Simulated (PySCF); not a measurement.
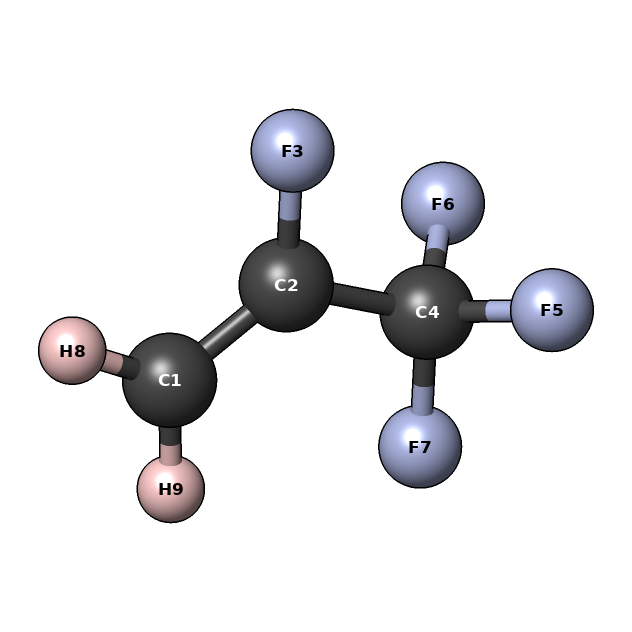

Every bond is drawn as one stick. The geometry was computed by an optimisation with PBE0-D3(BJ)/def2-SVP. No frequency run is at hand to confirm it as a minimum. Level of theory: PBE0/6-31G (PySCF 2.14.0).

List the Mayer bond orders of C1–C2, C1–H8, C1–H9, C2–F3, C2–C4, C4–F5, C4–F7 (one bond of each equivalent set).

| bond | Mayer order | length (Å) |
| --- | --- | --- |
| C1–C2 | 1.82 | 1.325 |
| C1–H8 | 0.93 | 1.091 |
| C1–H9 | 0.92 | 1.089 |
| C2–F3 | 0.92 | 1.326 |
| C2–C4 | 0.89 | 1.507 |
| C4–F5 | 0.98 | 1.332 |
| C4–F7 | 0.95 | 1.330 |

Timing: the PBE0/6-31G NMR shielding run behind this (9 atoms in its input) took 4.1 s of wall time on one thread of Arm Neoverse V2, with a peak memory of 0.43 GiB. The host was shared with other jobs.
